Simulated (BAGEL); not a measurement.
# C3H7N (allylamine) at B3LYP/6-31G(d) (density fitting with qzvpp-jkfit, spherical functions)

Aim: the energy change on altering one bond length of C3H7N (allylamine) at B3LYP/6-31G* (density fitting with qzvpp-jkfit, spherical functions), from 2 runs. 

The calculation is run with BAGEL 1.2.2.

### Step 1. Starting point

The species is C3H7N (11 atoms), meant as a singlet with charge 0. As SMILES, `C=CCN`. The coordinates come from a PBE0-D4/def2-TZVP relaxation. This is one conformer, not always the lowest.

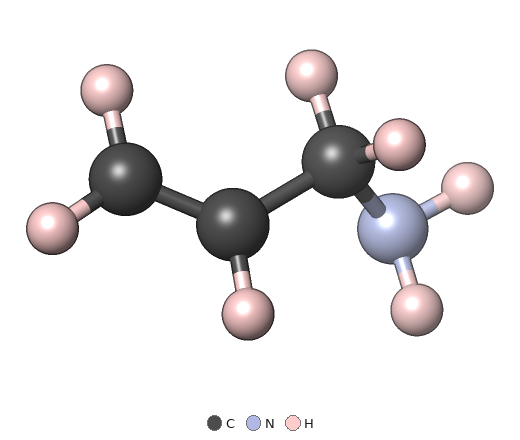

The structure, seen from a chosen angle (carbon dark grey, nitrogen light blue, hydrogen pink).

### Step 2. A single-point energy at B3LYP/6-31G(d) (density fitting with qzvpp-jkfit, spherical functions)

File dft.json:

```json
{ "bagel": [

{
  "title": "molecule",
  "basis": "6-31gs.json",
  "df_basis": "qzvpp-jkfit",
  "angstrom": true,
  "geometry": [
    { "atom": "C", "xyz": [      -1.453500,       1.148100,       0.066900 ] },
    { "atom": "C", "xyz": [      -0.784900,       0.007900,       0.141900 ] },
    { "atom": "C", "xyz": [       0.695900,      -0.109000,       0.287800 ] },
    { "atom": "N", "xyz": [       1.260500,      -0.926300,      -0.781800 ] },
    { "atom": "H", "xyz": [      -2.533800,       1.169900,      -0.018000 ] },
    { "atom": "H", "xyz": [      -0.941600,       2.105200,       0.088300 ] },
    { "atom": "H", "xyz": [      -1.333700,      -0.933200,       0.111900 ] },
    { "atom": "H", "xyz": [       0.913400,      -0.503600,       1.295300 ] },
    { "atom": "H", "xyz": [       1.142700,       0.887900,       0.235000 ] },
    { "atom": "H", "xyz": [       2.254700,      -1.053000,      -0.637100 ] },
    { "atom": "H", "xyz": [       0.845600,      -1.850900,      -0.769800 ] }
  ]
},

{
  "title": "ks",
  "xc_func": "b3lyp"
},

{
  "title": "print",
  "file": "orbitals.molden",
  "orbitals": true
}

]}
```

The basis set 6-31G* is read from a file made from the Basis Set Exchange's data (not shown).

Launch:

```console
$ BAGEL_NUM_THREADS=1 BAGEL dft.json > dft.out
```

Output:

```text
* using 1 threads per process

  ===============================================================
  ===============================================================

  *** Geometry ***

  { "atom" : "C", "xyz" : [     -2.746717,      2.169595,      0.126423 ] },
  { "atom" : "C", "xyz" : [     -1.483246,      0.014929,      0.268152 ] },
  { "atom" : "C", "xyz" : [      1.315060,     -0.205980,      0.543863 ] },
  { "atom" : "N", "xyz" : [      2.382000,     -1.750453,     -1.477388 ] },
  { "atom" : "H", "xyz" : [     -4.788188,      2.210791,     -0.034015 ] },
  { "atom" : "H", "xyz" : [     -1.779366,      3.978251,      0.166863 ] },
  { "atom" : "H", "xyz" : [     -2.520328,     -1.763492,      0.211460 ] },
  { "atom" : "H", "xyz" : [      1.726076,     -0.951666,      2.447762 ] },
  { "atom" : "H", "xyz" : [      2.159390,      1.677888,      0.444086 ] },
  { "atom" : "H", "xyz" : [      4.260765,     -1.989882,     -1.203945 ] },
  { "atom" : "H", "xyz" : [      1.597952,     -3.497694,     -1.454711 ] },

  Number of auxiliary basis functions:      428

  Since a DF basis is specified, we compute 2- and 3-index integrals:
    o Being stored without compression. Storage requirement is 0.017 GB

  Number of basis functions:       70
  Number of electrons      :       32

    * METHOD: MOLECULE                             0.18

  *** Kohn-Sham DFT ***

    * Removing 21152 points whose weight is below 1.00e-10
    * Grid points: 142814

  === Nuclear Repulsion ===
   118.0277622794

       - DIIS with orbital gradients will be used.

  === KS iteration (b3lyp / 6-31gs.json) ===
      0       -141.28443638          0.16283609           0.32
      1       -102.16858134          0.16503749           0.32
      2       -116.32466117          0.20802941           0.32
      3       -156.64442788          0.14233153           0.32
      4       -161.17604625          0.11042216           0.32
      5       -172.76957402          0.03635606           0.33
      6       -172.90940613          0.02918322           0.32
      7       -173.22923529          0.00538614           0.32
      8       -173.23641057          0.00323340           0.31
      9       -173.23939873          0.00088634           0.31
     10       -173.23968320          0.00023454           0.32
     11       -173.23970140          0.00007586           0.31
     12       -173.23970309          0.00002730           0.32
     13       -173.23970332          0.00000559           0.32
     14       -173.23970333          0.00000290           0.32
     15       -173.23970333          0.00000068           0.32
     16       -173.23970333          0.00000025           0.31
     17       -173.23970333          0.00000005           0.32
     18       -173.23970333          0.00000004           0.31
     19       -173.23970333          0.00000000           0.31
    * SCF iteration converged.

    * Permanent dipole moment:
           (   -0.173365,     0.339317,    -0.457715) a.u.

    * METHOD: KS                                   7.20

    * METHOD: PRINT                                0.01

  ===============================================================
```

It took 7.5 s on 1 thread of Arm Neoverse V1, shared host; peak memory 0.45 GiB.

### Step 3. The distorted shape at the same level

File input.json:

```json
{ "bagel" : [

{
  "title" : "molecule",
  "basis" : "6-31gs.json",
  "df_basis" : "qzvpp-jkfit",
  "angstrom" : true,
  "geometry" : [
    { "atom" : "C", "xyz" : [      -0.913325,       1.137200,       0.109352 ] },
    { "atom" : "C", "xyz" : [      -0.244725,      -0.003000,       0.184352 ] },
    { "atom" : "C", "xyz" : [       1.236075,      -0.119900,       0.330252 ] },
    { "atom" : "N", "xyz" : [       1.800675,      -0.937200,      -0.739348 ] },
    { "atom" : "H", "xyz" : [      -2.533800,       1.169900,      -0.018000 ] },
    { "atom" : "H", "xyz" : [      -0.401425,       2.094300,       0.130752 ] },
    { "atom" : "H", "xyz" : [      -0.793525,      -0.944100,       0.154352 ] },
    { "atom" : "H", "xyz" : [       1.453575,      -0.514500,       1.337752 ] },
    { "atom" : "H", "xyz" : [       1.682875,       0.877000,       0.277452 ] },
    { "atom" : "H", "xyz" : [       2.794875,      -1.063900,      -0.594648 ] },
    { "atom" : "H", "xyz" : [       1.385775,      -1.861800,      -0.727348 ] }
  ]
},

{ "title" : "ks", "xc_func" : "b3lyp" },

{ "title" : "print", "file" : "orbitals.molden", "orbitals" : true }

]}
```

The basis set 6-31G* is read from a file made from the Basis Set Exchange's data (not shown).

Launch:

```console
$ BAGEL_NUM_THREADS=1 BAGEL input.json > input.out
```

Output:

```text
* using 1 threads per process

  ===============================================================
  ===============================================================

  *** Geometry ***

  { "atom" : "C", "xyz" : [     -1.725934,      2.148997,      0.206645 ] },
  { "atom" : "C", "xyz" : [     -0.462463,     -0.005669,      0.348375 ] },
  { "atom" : "C", "xyz" : [      2.335843,     -0.226578,      0.624086 ] },
  { "atom" : "N", "xyz" : [      3.402783,     -1.771051,     -1.397165 ] },
  { "atom" : "H", "xyz" : [     -4.788188,      2.210791,     -0.034015 ] },
  { "atom" : "H", "xyz" : [     -0.758583,      3.957653,      0.247085 ] },
  { "atom" : "H", "xyz" : [     -1.499545,     -1.784090,      0.291683 ] },
  { "atom" : "H", "xyz" : [      2.746859,     -0.972264,      2.527985 ] },
  { "atom" : "H", "xyz" : [      3.180173,      1.657290,      0.524308 ] },
  { "atom" : "H", "xyz" : [      5.281548,     -2.010480,     -1.123722 ] },
  { "atom" : "H", "xyz" : [      2.618735,     -3.518292,     -1.374489 ] },

  Number of auxiliary basis functions:      428

  Since a DF basis is specified, we compute 2- and 3-index integrals:
    o Being stored without compression. Storage requirement is 0.017 GB

  Number of basis functions:       70
  Number of electrons      :       32

    * METHOD: MOLECULE                             0.18

  *** Kohn-Sham DFT ***

    * Removing 20553 points whose weight is below 1.00e-10
    * Grid points: 143413

  === Nuclear Repulsion ===
   116.4416695847

       - DIIS with orbital gradients will be used.

  === KS iteration (b3lyp / 6-31gs.json) ===
      0       -141.61375381          0.16156352           0.32
      1       -103.49090338          0.16243409           0.32
      2       -117.39032032          0.20860230           0.32
      3       -156.70136978          0.14426541           0.32
      4       -161.12177062          0.10933674           0.32
      5       -172.33978936          0.04439545           0.32
      6       -172.56600537          0.03930173           0.32
      7       -173.08314359          0.01526393           0.33
      8       -173.15639218          0.00422145           0.33
      9       -173.16200156          0.00127398           0.33
     10       -173.16253364          0.00019843           0.33
     11       -173.16254811          0.00005502           0.33
     12       -173.16254924          0.00001432           0.32
     13       -173.16254929          0.00000689           0.32
     14       -173.16254930          0.00000291           0.32
     15       -173.16254931          0.00000059           0.32
     16       -173.16254931          0.00000031           0.32
     17       -173.16254931          0.00000009           0.32
     18       -173.16254931          0.00000004           0.32
     19       -173.16254931          0.00000001           0.31
    * SCF iteration converged.

    * Permanent dipole moment:
           (   -0.431380,     0.400470,    -0.475407) a.u.

    * METHOD: KS                                   7.30

    * METHOD: PRINT                                0.01

  ===============================================================
```

It took 7.8 s on 1 thread of Arm Neoverse V1, shared host; peak memory 0.45 GiB.

### Step 4. Summary of results

Level: B3LYP/6-31G* (density fitting with qzvpp-jkfit, spherical functions).

```
                                                         quantity          value
                                        first shape: total energy  -173.23970 Eh
                                       first shape: dipole moment         1.51 D
                                         first shape: HOMO energy       -6.19 eV
                                         first shape: LUMO energy        0.64 eV
                                       first shape: HOMO–LUMO gap        6.83 eV
                                    distorted shape: total energy  -173.16255 Eh
                                   distorted shape: dipole moment         1.92 D
                                     distorted shape: HOMO energy       -6.33 eV
                                     distorted shape: LUMO energy        0.02 eV
                                   distorted shape: HOMO–LUMO gap        6.35 eV
energy change with the C1–H5 bond stretched from 1.084 to 1.626 Å       2.099 eV
```

In words: With the C1–H5 bond stretched from 1.084 to 1.626 Å the energy rises by 2.10 eV (48 kcal/mol). The first shape isn't relaxed at this level, so the change isn't measured from a minimum.
